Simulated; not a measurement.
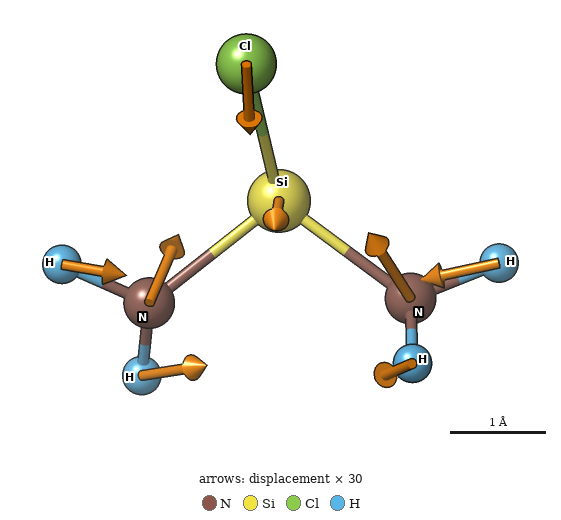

A relaxation of SiN2H4Cl (multiplicity 2). The starting structure is drawn; orange arrows show the displacements, 30 times their true length. The two geometries are superimposed by the best rigid fit.

The picture is a ball-and-stick view, seen at a tilt.

The start comes from PBE-D4/def2-SVP.

These are results of UKS PBE0-D4/def2-TZVP, not measurements.

Input
```yaml
crystal:
  periodic: [false, false, false]
  atoms:
    - {symbol: N, position_ang: [-0.393909, 1.300778, -0.250213]}
    - {symbol: Si, position_ang: [-0.637032, -0.412953, -0.025380]}
    - {symbol: N, position_ang: [0.766083, -0.941887, 0.844198]}
    - {symbol: Cl, position_ang: [-0.877341, -1.137975, -2.010798]}
    - {symbol: H, position_ang: [-0.951503, 1.779760, -0.962956]}
    - {symbol: H, position_ang: [-0.302609, 1.879483, 0.590507]}
    - {symbol: H, position_ang: [1.694182, -0.635157, 0.531746]}
    - {symbol: H, position_ang: [0.794228, -1.889250, 1.226896]}
basis:
  gaussian: {orbitals: def2-TZVP}
magnetization: {spin_polarized: true, initial_magnetization: 1}
hamiltonian: {xc: pbe0, dispersion: d4}
relax: {f_tol: 0.005, max_steps: 150}
```

Launched with:
```bash
dft run in.yaml --threads 4 --pin off --events-out ev --progress --plain --max-ram 10444MiB
```

What did the optimiser do to the structure, and how much energy did it gain?

After 7 geometry steps the energy has fallen by 1.39 kcal/mol. Largest force component: 0.73 eV/Å at the start, 0.0048 eV/Å at the end. The largest move after the best rigid fit is that of N3, 0.038 Å. By element the largest moves are N 0.038 Å, H 0.035 Å, Cl 0.034 Å, Si 0.022 Å. Near-neighbour distances that change, for instance: Si2–Cl4 2.127 → 2.087 Å, N1–Si2 1.745 → 1.711 Å, Si2–N3 1.733 → 1.704 Å, N1–H5 1.024 → 1.007 Å.

Cost: the PBE0-D4/def2-TZVP relaxation behind this (8 atoms in its input) needed 16 s (wall time) on 4 threads of Intel Xeon Platinum 8581C. The host was shared, so the time is rough. The program was a development build.
